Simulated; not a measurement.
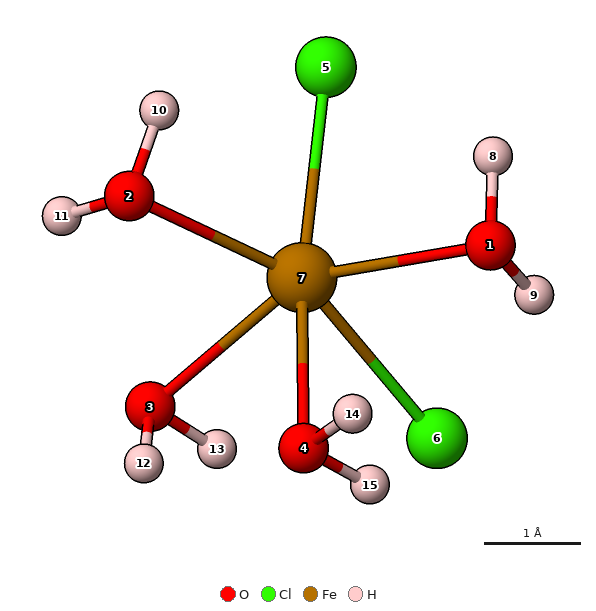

Figure 1. The structure as given in the input (ball-and-stick view, seen at a tilt; atoms are numbered from 1 in the order of the input). Sticks mark near contacts.

## Run report: FeH$_{8}$Cl$_{2}$O$_{4}$, geometry relaxation (part 1 of 3)

- system: FeH$_{8}$Cl$_{2}$O$_{4}$, multiplicity 5
- method: UKS PBE0-D4/def2-TZVP

Figures and captions count atoms from 1; the log counts them from 0 in places.

The input
```yaml
crystal:
  periodic: [false, false, false]
  atoms:
    - { symbol: O, position_ang: [-2.03419723, -0.76463572, -0.56787295] }
    - { symbol: O, position_ang: [-0.51060221, 2.3296588, 1.04026537] }
    - { symbol: O, position_ang: [1.75268011, 1.36065072, -0.41935385] }
    - { symbol: O, position_ang: [-0.54003477, 1.26841072, -2.00788339] }
    - { symbol: Cl, position_ang: [-0.70951422, -0.41943433, 2.17035314] }
    - { symbol: Cl, position_ang: [0.79968482, -1.3042298, -1.50682123] }
    - { symbol: Fe, position_ang: [-0.17866233, 0.35083222, 0.0558921] }
    - { symbol: H, position_ang: [-2.18804919, -1.04761239, 0.3645195] }
    - { symbol: H, position_ang: [-1.46817198, -1.48306874, -0.9432449] }
    - { symbol: H, position_ang: [-0.80860298, 1.82958178, 1.84302345] }
    - { symbol: H, position_ang: [0.40473206, 2.58917701, 1.27144596] }
    - { symbol: H, position_ang: [1.43071447, 1.88991854, -1.18069183] }
    - { symbol: H, position_ang: [2.0539166, 0.51959196, -0.85060015] }
    - { symbol: H, position_ang: [-1.5133959, 1.21347925, -2.07980352] }
    - { symbol: H, position_ang: [-0.21498724, 0.39312998, -2.3619477] }
magnetization:
  spin_polarized: true
  initial_magnetization: 4
basis:
  gaussian: { orbitals: def2-TZVP }
hamiltonian:
  xc: pbe0
  dispersion: d4
relax:
  f_tol: 0.004
  max_steps: 150
```

Run on 4 threads of Arm Neoverse V1, 24 GiB of memory available, shared host.

Command:
```bash
dft run input.yaml --threads 4 --pin off --max-ram 10240MiB --backend cpu --events-out ev --progress --plain --runs-dir out
```

The program's output
```
The last accepted step is kept in [file] (removed where the run ends without a failure and the disk answers)
Engine: dft, aarch64-unknown-linux-gnu
Functional definition: PBE0
  parameter a = 0.25
  parameter kappa = 0.804
  parameter beta = 0.06672455060314922
  exchange = (1 - a)*pbe_x(kappa = kappa, mu = beta*pi^2/3) + a*exact_x
  correlation = pbe_c(beta = beta)
2023 factors; their error is unknown
mean field evaluation 1: about -67715.8086 eV, gradient 8.5e1 eV
mean field evaluation 2: about -67365.3840 eV, gradient 2.7e2 eV
mean field evaluation 4: about -67693.5577 eV, gradient 1.3e2 eV
mean field evaluation 8: about -67738.0057 eV, gradient 1.0e-1 eV
mean field evaluation 16: about -67738.2201 eV, gradient 2.1e-5 eV
mean field evaluation 32: about -67738.2060 eV, gradient 1.9e0 eV
mean field -67738.22011205 eV, -2489.3336745033 hartree, gradient 5.7e-6 eV, S^2 6.007469; 6 other end points of the search recorded, 0 dependent functions left out
the calculation of the forces begins
reference -67738.22014286 eV, -2489.3336756355 hartree; 52, 48 occupied and 239, 243 virtual orbitals, 2023 factors
relax step   1: F+E_penalty+E_count = -67738.56524754 eV  Δ(F+E_penalty+E_count) = +0.000e0 eV  max|allowed force component| = 9.664e-1 eV/Å  Δτ_max = 0.0000 Å  (185 SCF iters, accepted)
these checks for a lower state are left out or cut short: starts, cluster_reference, orbital_swaps, neighbouring_geometries, increment
2023 factors; their error is unknown
mean field -67738.31346554 eV, -2489.3371051806 hartree, gradient 7.3e-6 eV, S^2 6.007274; 0 other end points of the search recorded, 0 dependent functions left out
[... from here on the field's lines of each further geometry are left out, up to the last ...]
relax step   2: F+E_penalty+E_count = -67738.65670376 eV  Δ(F+E_penalty+E_count) = -9.146e-2 eV  max|allowed force component| = 7.909e-1 eV/Å  Δτ_max = 0.1388 Å  (83 SCF iters, accepted)
relax step   3: F+E_penalty+E_count = -67738.68423939 eV  Δ(F+E_penalty+E_count) = -2.754e-2 eV  max|allowed force component| = 7.333e-1 eV/Å  Δτ_max = 0.1236 Å  (82 SCF iters, accepted)
relax step   4: F+E_penalty+E_count = -67738.73385012 eV  Δ(F+E_penalty+E_count) = -4.961e-2 eV  max|allowed force component| = 1.855e-1 eV/Å  Δτ_max = 0.1999 Å  (88 SCF iters, accepted)
relax step   5: F+E_penalty+E_count = -67738.73827563 eV  Δ(F+E_penalty+E_count) = -4.426e-3 eV  max|allowed force component| = 1.537e-1 eV/Å  Δτ_max = 0.2000 Å  (78 SCF iters, accepted)
relax step   6: F+E_penalty+E_count = -67738.74846852 eV  Δ(F+E_penalty+E_count) = -1.019e-2 eV  max|allowed force component| = 9.266e-2 eV/Å  Δτ_max = 0.0824 Å  (86 SCF iters, accepted)
relax step   7: F+E_penalty+E_count = -67738.74960838 eV  Δ(F+E_penalty+E_count) = -1.140e-3 eV  max|allowed force component| = 1.151e-1 eV/Å  Δτ_max = 0.0493 Å  (80 SCF iters, accepted)
relax step   8: F+E_penalty+E_count = -67738.75189135 eV  Δ(F+E_penalty+E_count) = -2.283e-3 eV  max|allowed force component| = 5.441e-2 eV/Å  Δτ_max = 0.0508 Å  (80 SCF iters, accepted)
relax step   9: F+E_penalty+E_count = -67738.75279628 eV  Δ(F+E_penalty+E_count) = -9.049e-4 eV  max|allowed force component| = 7.028e-2 eV/Å  Δτ_max = 0.0390 Å  (81 SCF iters, accepted)
relax step  10: F+E_penalty+E_count = -67738.75353122 eV  Δ(F+E_penalty+E_count) = -7.349e-4 eV  max|allowed force component| = 6.601e-2 eV/Å  Δτ_max = 0.0503 Å  (81 SCF iters, accepted)
relax step  11: F+E_penalty+E_count = -67738.75417003 eV  Δ(F+E_penalty+E_count) = -6.388e-4 eV  max|allowed force component| = 1.163e-1 eV/Å  Δτ_max = 0.0586 Å  (79 SCF iters, accepted)
relax step  12: F+E_penalty+E_count = -67738.75474744 eV  Δ(F+E_penalty+E_count) = -5.774e-4 eV  max|allowed force component| = 1.815e-1 eV/Å  Δτ_max = 0.0611 Å  (77 SCF iters, accepted)
relax step  13: F+E_penalty+E_count = -67738.75566182 eV  Δ(F+E_penalty+E_count) = -9.144e-4 eV  max|allowed force component| = 1.543e-1 eV/Å  Δτ_max = 0.0363 Å  (88 SCF iters, accepted)
relax step  14: F+E_penalty+E_count = -67738.75748186 eV  Δ(F+E_penalty+E_count) = -1.820e-3 eV  max|allowed force component| = 1.907e-1 eV/Å  Δτ_max = 0.1045 Å  (84 SCF iters, accepted)
relax step  15: F+E_penalty+E_count = -67738.75508164 eV  Δ(F+E_penalty+E_count) = +2.400e-3 eV  max|allowed force component| = 4.921e-1 eV/Å  Δτ_max = 0.1287 Å  (77 SCF iters, rejected (line search))
relax step  16: F+E_penalty+E_count = -67738.76058265 eV  Δ(F+E_penalty+E_count) = -3.101e-3 eV  max|allowed force component| = 8.224e-2 eV/Å  Δτ_max = 0.0643 Å  (76 SCF iters, accepted)
relax step  17: F+E_penalty+E_count = -67738.76391973 eV  Δ(F+E_penalty+E_count) = -3.337e-3 eV  max|allowed force component| = 1.414e-1 eV/Å  Δτ_max = 0.0970 Å  (80 SCF iters, accepted)
relax step  18: F+E_penalty+E_count = -67738.76393408 eV  Δ(F+E_penalty+E_count) = -1.435e-5 eV  max|allowed force component| = 5.518e-1 eV/Å  Δτ_max = 0.1463 Å  (77 SCF iters, accepted)
relax step  19: F+E_penalty+E_count = -67738.78633681 eV  Δ(F+E_penalty+E_count) = -2.240e-2 eV  max|allowed force component| = 1.057e-1 eV/Å  Δτ_max = 0.2000 Å  (78 SCF iters, accepted)
relax step  20: F+E_penalty+E_count = -67738.80282987 eV  Δ(F+E_penalty+E_count) = -1.649e-2 eV  max|allowed force component| = 1.860e-1 eV/Å  Δτ_max = 0.2000 Å  (83 SCF iters, accepted)
relax step  21: F+E_penalty+E_count = -67738.78873606 eV  Δ(F+E_penalty+E_count) = +1.409e-2 eV  max|allowed force component| = 1.014e0 eV/Å  Δτ_max = 0.1951 Å  (75 SCF iters, rejected (line search))
relax step  22: F+E_penalty+E_count = -67738.81400103 eV  Δ(F+E_penalty+E_count) = -1.117e-2 eV  max|allowed force component| = 1.363e-1 eV/Å  Δτ_max = 0.0975 Å  (144 SCF iters, accepted)
relax step  23: F+E_penalty+E_count = -67738.82250439 eV  Δ(F+E_penalty+E_count) = -8.503e-3 eV  max|allowed force component| = 1.015e-1 eV/Å  Δτ_max = 0.1000 Å  (142 SCF iters, accepted)
relax step  24: F+E_penalty+E_count = -67738.82522296 eV  Δ(F+E_penalty+E_count) = -2.719e-3 eV  max|allowed force component| = 4.037e-1 eV/Å  Δτ_max = 0.1452 Å  (79 SCF iters, accepted)
relax step  25: F+E_penalty+E_count = -67738.82958279 eV  Δ(F+E_penalty+E_count) = -4.360e-3 eV  max|allowed force component| = 6.151e-2 eV/Å  Δτ_max = 0.0671 Å  (76 SCF iters, accepted)
relax step  26: F+E_penalty+E_count = -67738.83104610 eV  Δ(F+E_penalty+E_count) = -1.463e-3 eV  max|allowed force component| = 4.865e-2 eV/Å  Δτ_max = 0.0521 Å  (87 SCF iters, accepted)
relax step  27: F+E_penalty+E_count = -67738.83148582 eV  Δ(F+E_penalty+E_count) = -4.397e-4 eV  max|allowed force component| = 4.283e-2 eV/Å  Δτ_max = 0.0286 Å  (81 SCF iters, accepted)
relax step  28: F+E_penalty+E_count = -67738.83192845 eV  Δ(F+E_penalty+E_count) = -4.426e-4 eV  max|allowed force component| = 9.786e-3 eV/Å  Δτ_max = 0.0109 Å  (79 SCF iters, accepted)
relax step  29: F+E_penalty+E_count = -67738.83188373 eV  Δ(F+E_penalty+E_count) = +4.472e-5 eV  max|allowed force component| = 1.381e-2 eV/Å  Δτ_max = 0.0185 Å  (85 SCF iters, rejected (line search))
relax step  30: F+E_penalty+E_count = -67738.83202592 eV  Δ(F+E_penalty+E_count) = -9.747e-5 eV  max|allowed force component| = 5.061e-3 eV/Å  Δτ_max = 0.0088 Å  (77 SCF iters, accepted)
relax step  31: F+E_penalty+E_count = -67738.83206339 eV  Δ(F+E_penalty+E_count) = -3.747e-5 eV  max|allowed force component| = 6.109e-3 eV/Å  Δτ_max = 0.0130 Å  (85 SCF iters, accepted)
relax step  32: F+E_penalty+E_count = -67738.83208270 eV  Δ(F+E_penalty+E_count) = -1.931e-5 eV  max|allowed force component| = 4.608e-3 eV/Å  Δτ_max = 0.0059 Å  (84 SCF iters, accepted)
the calculation of the forces begins
reference -67738.48806167 eV, -2489.3435214700 hartree; 52, 48 occupied and 239, 243 virtual orbitals, 2023 factors
relax step  33: F+E_penalty+E_count = -67738.83209329 eV  Δ(F+E_penalty+E_count) = -1.059e-5 eV  max|allowed force component| = 2.460e-3 eV/Å  Δτ_max = 0.0019 Å  (143 SCF iters, accepted)
2023 factors; their error is unknown
mean field evaluation 512: about -67737.9643 eV, gradient 5.8e0 eV
```

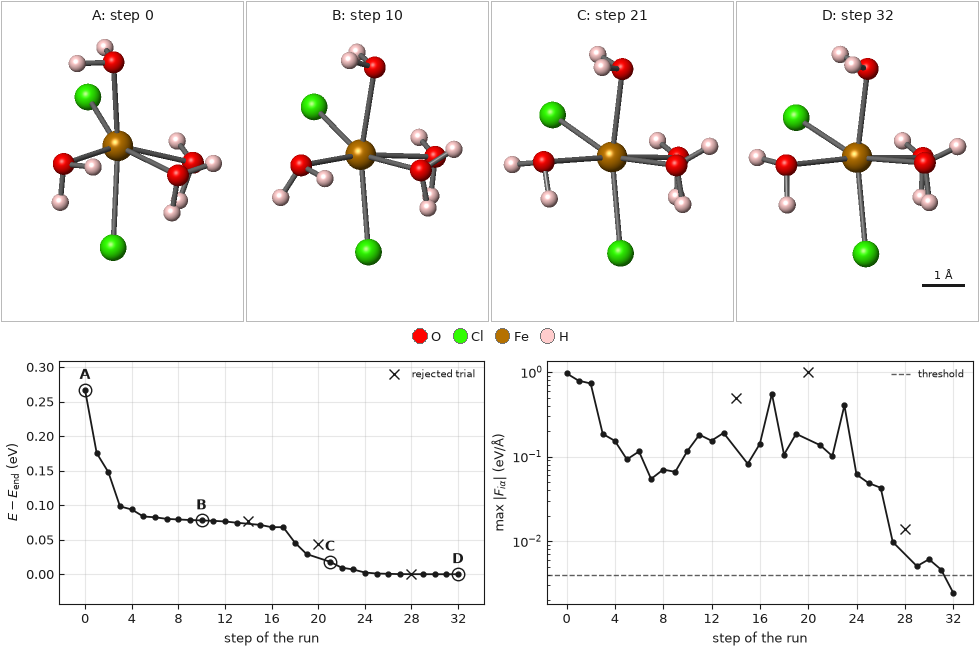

Figure 2. Frames of the relaxation (ball-and-stick view, seen at a tilt) above the curves, on which the letters mark them (the first geometry is step 0 here and step 1 in the log).

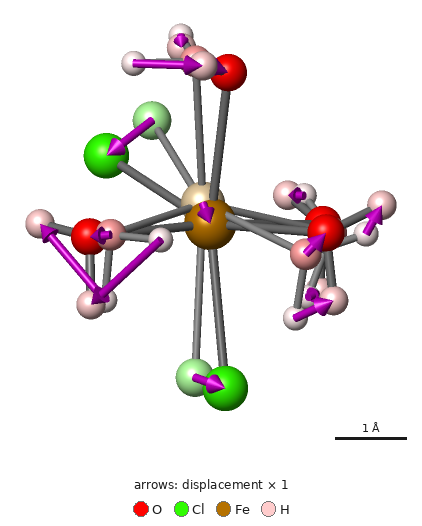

Figure 3. Start (faint) and end (solid) with the displacements as pink arrows, at true length (ball-and-stick view, seen at a tilt). The two geometries are laid on each other by the best rigid fit. The atom that moves furthest after the best rigid fit is H12 (1.54 Å). Largest moves by element: H 1.54 Å, Cl 0.95 Å, O 0.51 Å, Fe 0.34 Å. Among the contacts that change: Cl6–Fe7 2.478 → 2.350 Å, O4–Fe7 2.287 → 2.244 Å, O4–H15 0.999 → 0.970 Å, O2–Fe7 2.235 → 2.261 Å. Among the angles that change: O3–Fe7–Cl5 123.0° → 88.5°, O1–Fe7–O3 151.4° → 173.2°, O3–Fe7–O4 76.3° → 96.7°. The energy falls by 0.267 eV in 32 geometry steps. The largest force component goes from 0.97 to 0.0025 eV/Å. The line search rejected the trial steps at points 14, 20, 28 (counted from 0) and went back. (Atoms are counted from 1 in the order of the input.)

```
mean field -67738.48802984 eV, -2489.3435203004 hartree, gradient 2.5e-7 eV, S^2 6.006168; 7 other end points of the search recorded, 0 dependent functions left out
the calculation of the forces begins
reference -67738.48806167 eV, -2489.3435214700 hartree; 52, 48 occupied and 239, 243 virtual orbitals, 2023 factors
Total energy: -67738.83212512 eV, -2489.3561655685 hartree
Atom 0 at    -2.046039    -0.839036    -0.311894 Å, force    -0.000050    -0.000992     0.001312 eV/Å
Atom 1 at    -0.873018     2.152481     0.766911 Å, force    -0.001915     0.002325    -0.002460 eV/Å
Atom 2 at     1.963940     1.200078    -0.243338 Å, force    -0.000585    -0.001424     0.001874 eV/Å
Atom 3 at    -0.900893     1.531341    -1.969222 Å, force    -0.000522    -0.000825     0.001637 eV/Å
Atom 4 at     0.244687    -0.407513     1.922461 Å, force     0.000165    -0.001139     0.000877 eV/Å
Atom 5 at     0.600461    -1.075774    -2.045006 Å, force    -0.000074     0.000052    -0.000191 eV/Å
Atom 6 at    -0.100356     0.299633    -0.273126 Å, force     0.000981     0.001255     0.000006 eV/Å
Atom 7 at    -2.035674    -1.179427     0.592298 Å, force    -0.000381     0.000593    -0.000525 eV/Å
Atom 8 at    -1.718585    -1.562115    -0.865260 Å, force     0.000173     0.000468    -0.000925 eV/Å
Atom 9 at    -0.657771     1.843489     1.659988 Å, force     0.001106    -0.001012     0.000674 eV/Å
Atom 10 at    -0.275888     2.882923     0.577061 Å, force    -0.000010     0.000059     0.001077 eV/Å
Atom 11 at     2.334124     0.677707    -0.968205 Å, force    -0.000154    -0.000272    -0.000688 eV/Å
Atom 12 at     2.264027     0.765101     0.566451 Å, force    -0.000146     0.001308    -0.001916 eV/Å
Atom 13 at    -1.861983     1.537874    -1.917637 Å, force     0.000281     0.000544     0.000285 eV/Å
Atom 14 at    -0.661522     0.898687    -2.664201 Å, force     0.001128    -0.000941    -0.001037 eV/Å
Dipole moment:    -0.316335     0.613939    -0.102219 e Å
```

Trajectory as extended XYZ (Å, eV, eV/Å), 32 of the 33 frames kept, from step=1 to step=33
```
15
Properties=species:S:1:pos:R:3:forces:R:3 step=1 energy=-67738.56525
O    -2.0342   -0.7646   -0.5679    0.3799  -0.7791   0.5383
O    -0.5106    2.3297    1.0403    0.5024  -0.2859   0.8086
O     1.7527    1.3607   -0.4194   -0.1169  -0.3320  -0.9664
O    -0.5400    1.2684   -2.0079   -0.6059  -0.7819  -0.2009
Cl   -0.7095   -0.4194    2.1704    0.0808  -0.0285  -0.0290
Cl    0.7997   -1.3042   -1.5068    0.0131  -0.0318   0.0935
Fe   -0.1787    0.3508    0.0559    0.1284  -0.0805  -0.0603
H    -2.1880   -1.0476    0.3645   -0.0494   0.2175  -0.6947
H    -1.4682   -1.4831   -0.9432   -0.5023   0.4831   0.1575
H    -0.8086    1.8296    1.8430    0.0913   0.4480  -0.5575
H     0.4047    2.5892    1.2714   -0.6528  -0.0446  -0.2246
H     1.4307    1.8899   -1.1807    0.3177  -0.2428   0.5893
H     2.0539    0.5196   -0.8506   -0.0641   0.6096   0.3859
H    -1.5134    1.2135   -2.0798    0.6516   0.1754  -0.0008
H    -0.2150    0.3931   -2.3619   -0.1737   0.6736   0.1611
15
Properties=species:S:1:pos:R:3:forces:R:3 step=2 energy=-67738.65670
O    -2.0452   -0.7747   -0.5396    0.1632  -0.7909   0.2341
O    -0.5458    2.3041    1.0089    0.5257   0.0284   0.7460
O     1.7892    1.3384   -0.3927    0.0757  -0.1998  -0.7430
O    -0.5656    1.2686   -1.9767   -0.3155  -0.6056  -0.2898
Cl   -0.6282   -0.4686    2.1752    0.0863   0.0481  -0.0360
Cl    0.8188   -1.3389   -1.4960   -0.0760   0.1043   0.0618
Fe   -0.1457    0.3110    0.0569    0.0693  -0.2226  -0.0585
H    -2.2607   -1.1059    0.3562    0.0579   0.2814  -0.4289
H    -1.5734   -1.5287   -0.9605   -0.2698   0.5294   0.1858
H    -0.7989    1.8754    1.8592    0.0171   0.2014  -0.5413
H     0.3314    2.6880    1.2073   -0.6014  -0.1977  -0.2273
H     1.5380    1.9087   -1.1419    0.1183  -0.1550   0.3861
H     2.1661    0.5451   -0.8385   -0.1789   0.3625   0.3807
H    -1.5294    1.2841   -2.0948    0.3804   0.1029   0.0971
H    -0.2749    0.4189   -2.3956   -0.0523   0.5132   0.2330
15
Properties=species:S:1:pos:R:3:forces:R:3 step=3 energy=-67738.68424
O    -2.0467   -0.7846   -0.5282    0.0913  -0.7084   0.2536
O    -0.5803    2.2800    0.9627    0.4497   0.1799   0.7333
O     1.8130    1.3306   -0.3880    0.2705  -0.2958  -0.6498
O    -0.5842    1.2885   -1.9473   -0.1421  -0.4600  -0.3371
Cl   -0.5058   -0.4840    2.1831    0.0313   0.0481  -0.0810
Cl    0.8098   -1.3311   -1.5378   -0.0490   0.0543   0.0593
Fe   -0.1138    0.2751    0.0443    0.0573  -0.1145  -0.0963
H    -2.3080   -1.0723    0.3661    0.0707   0.2077  -0.3127
H    -1.6117   -1.5767   -0.9106   -0.1797   0.5328   0.1043
H    -0.8867    1.8775    1.8038    0.0892   0.1329  -0.4517
H     0.2619    2.7108    1.2154   -0.6124  -0.3190  -0.3135
H     1.6291    1.8669   -1.1791    0.0067  -0.1394   0.3985
H     2.2509    0.5319   -0.7594   -0.2641   0.4194   0.3110
H    -1.5425    1.3407   -2.0696    0.2207   0.0687   0.1092
H    -0.3096    0.4723   -2.4281   -0.0402   0.3934   0.2728
```

The PBE0-D4/def2-TZVP relaxation behind this (15 atoms in its input) needed 31 min (wall time) on 4 threads of Arm Neoverse V1. The machine was shared, so the time is rough. The program was a development build.
